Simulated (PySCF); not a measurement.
# C₅H₄BBrO₂ (SMILES O=c1cc(CBBr)c1=O): what the fields show

```xyz
13

O    -3.2414    1.2765   -0.1905
C    -2.1773    0.7522   -0.0592
C    -1.3597   -0.2292   -0.8116
C    -0.3602   -0.2516    0.1114
C     0.9473   -0.9125    0.2532
B     2.1846   -0.0241   -0.2158
Br    1.9806    1.3178   -1.4767
C    -1.0304    0.7682    0.9806
O    -0.7452    1.3341    1.9933
H    -1.5112   -0.7352   -1.7474
H     1.0857   -1.2057    1.2975
H     0.9669   -1.8316   -0.3456
H     3.2561   -0.2584    0.1930
```

Geometry: GFN2-xTB.

All numbers below come from CAM-B3LYP/def2-SVPD, SCF density, gas phase (PySCF).

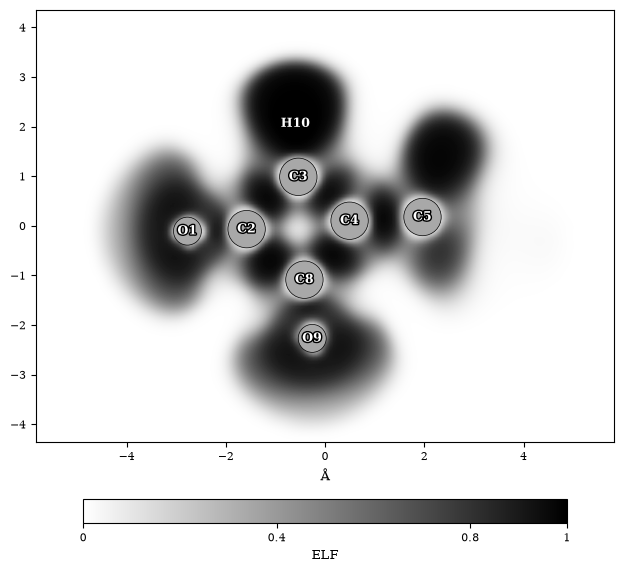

Figure 1. ELF on the plane of atoms O1, C2 and C8. Grey discs cover the atomic cores.

Interpret the plot.

Atoms in the plane: O, C and H. C–O (1.19 Å): the ELF peaks at about 0.90 between the atoms (a short, multiple covalent bond). C–C (1.36 Å): the ELF peaks at about 0.90 between the atoms; localised, covalent bonding. C–H (1.07 Å): the ELF climbs to about 1 towards the hydrogen, as it does in any bond to H; an ordinary covalent bond to hydrogen. C–C (1.47 Å): the ELF peaks at about 0.95 between the atoms (a shared electron pair). C–C (1.55 Å): the ELF peaks at about 0.95 between the atoms, as expected for localised, covalent bonding. The ELF also peaks beside O9 and O1, away from the bonds: lone-pair regions.

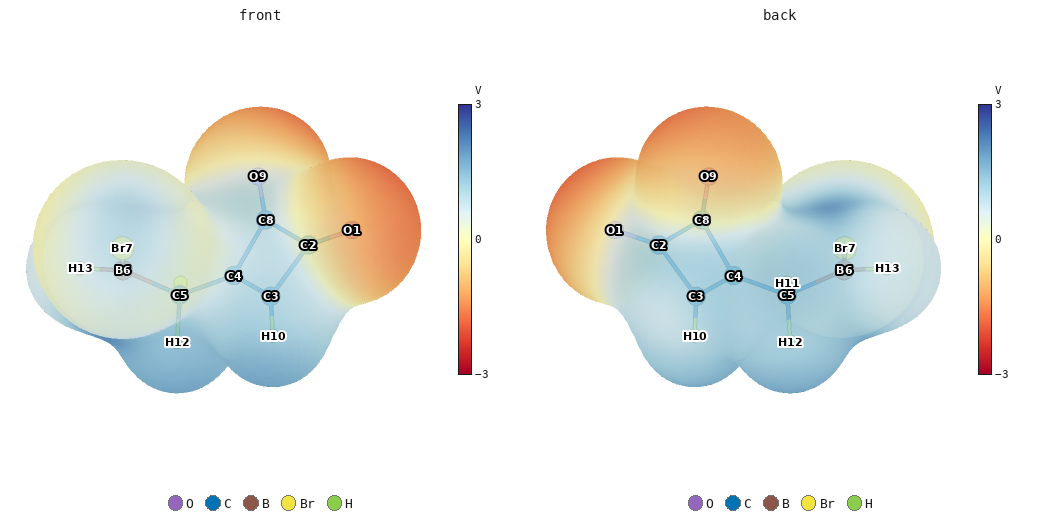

Figure 2. The molecular electrostatic potential painted on the density surface at 0.002 e/bohr³, seen from the front and from behind; red is negative and blue positive.

Describe the electrostatic potential map.

The most negative region (about −1.7 V) lies over O1, the most positive (about +2.0 V) over B6. Br7 shows a σ-hole: about +0.9 V at the tip opposite its bond, against about +0.3 V on its flanks. O1 is a likely acceptor of a hydrogen bond.

How polar is the molecule by this calculation?

Its dipole moment is 5.78 D.

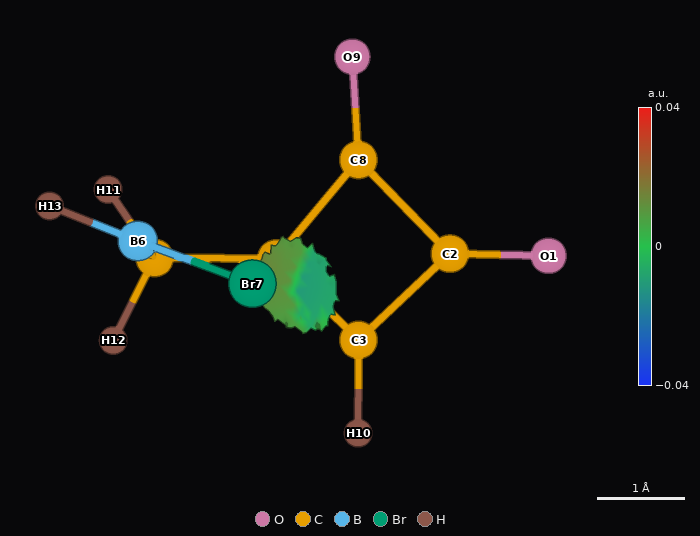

Figure 3. Non-covalent interaction (NCI) plot: the surface where the reduced density gradient is 0.5, for densities under 0.05 a.u., coloured by sign(λ₂)ρ; seen at a tilt.

Which non-covalent interactions does the plot reveal?

Near C4, Br7 and C5: mostly steric crowding (olive to red).

Timing: the TDDFT CAM-B3LYP/def2-SVPD run behind this (13 atoms in its input) took 2.4 min (wall time) on one thread of Arm Neoverse N1, with a peak memory of 1.1 GiB. The host was shared with other jobs.
